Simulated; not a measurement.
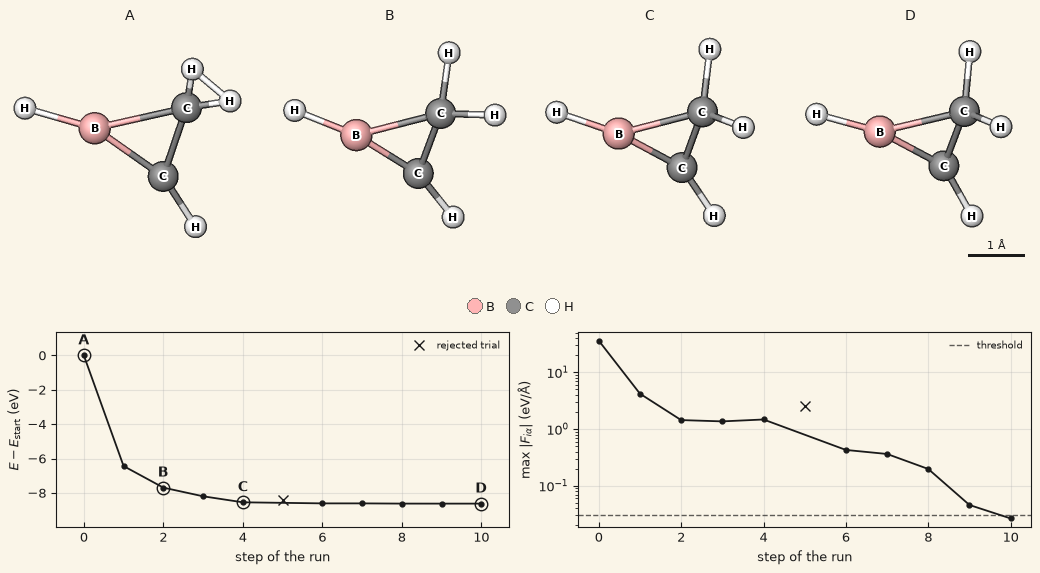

Frames of a relaxation of C$_{2}$H$_{4}$B (multiplicity 2), marked on the history of the run. The picture is a ball-and-stick view, seen at a tilt.

All numbers below come from UKS PBE-D4/def2-SVP. (force threshold 0.03 eV/Å; at most 250 steps)

### Describe the path.

Over 9 accepted moves (10 points after the start) the energy falls by 8.620 eV. Largest force component: 36 eV/Å at the start, 0.027 eV/Å at the end. The line search rejected the trial step at point 5 of the run, counted from 0. The largest moves after the best rigid fit, 0.72 Å, are those of H atoms. Largest moves by element: H 0.72 Å, C 0.22 Å, B 0.12 Å. Some distances before and after: H–H 0.899 → 1.831 Å, C–H 0.799 → 1.117 Å, C–H 0.857 → 1.110 Å, C–C 1.618 → 1.466 Å. Among the angles between lasting bonds that change: C–C–H 168.6° → 121.9°, H–C–H 65.6° → 110.6°, B–C–H 173.9° → 134.7°. From step 0 to 2: an H atom moves most (0.37 Å), energy −7.689 eV. From step 2 to 4: an H atom moves most (0.39 Å), energy −0.854 eV. From step 4 to 10: an H atom moves most (0.09 Å), energy −0.077 eV.

The run behind this (7 atoms in its input) needed 10 s of wall time on 2 threads of Arm Neoverse V2. Launch command: `dft run in.yaml --threads 2 --pin off --events-out ev --progress --plain --max-ram 4352MiB`. The host was shared, so the time is rough. The program was a development build.
